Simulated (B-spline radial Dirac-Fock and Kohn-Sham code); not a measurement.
Lawrencium in charge state +3 (Lr³⁺) in the configuration [Rn] 5f12 7s2, which is not the ground configuration. The calculation used Dirac–Fock ΔSCF energies in intermediate coupling of the two holes, Coulomb rates, valence shells as spectators (a radial B-spline solver).

Before looking at the plot, say what to expect. Its caption: The Auger multiplet of an M4 hole with both final holes in N45, broadened by 0.70 eV full width. Kinetic energies count from the vacuum level; very weak lines are left out. Lines are named by their largest jj component, which in light atoms can differ from the customary names.

The strongest line is M4-N4N5 J=4 at 2.7662 keV (29 % of the multiplet), followed by M4-N4N4 J=2 at 2.6938 keV (26 %), M4-N4N5 J=3 at 2.7750 keV (14 %), M4-N4N5 J=2 at 2.7694 keV (13 %). The lines shown span 2.680 keV to 2.847 keV.

Here it is:

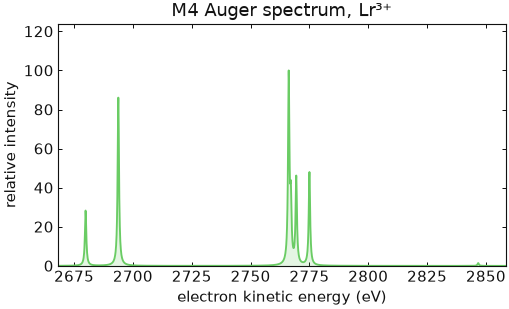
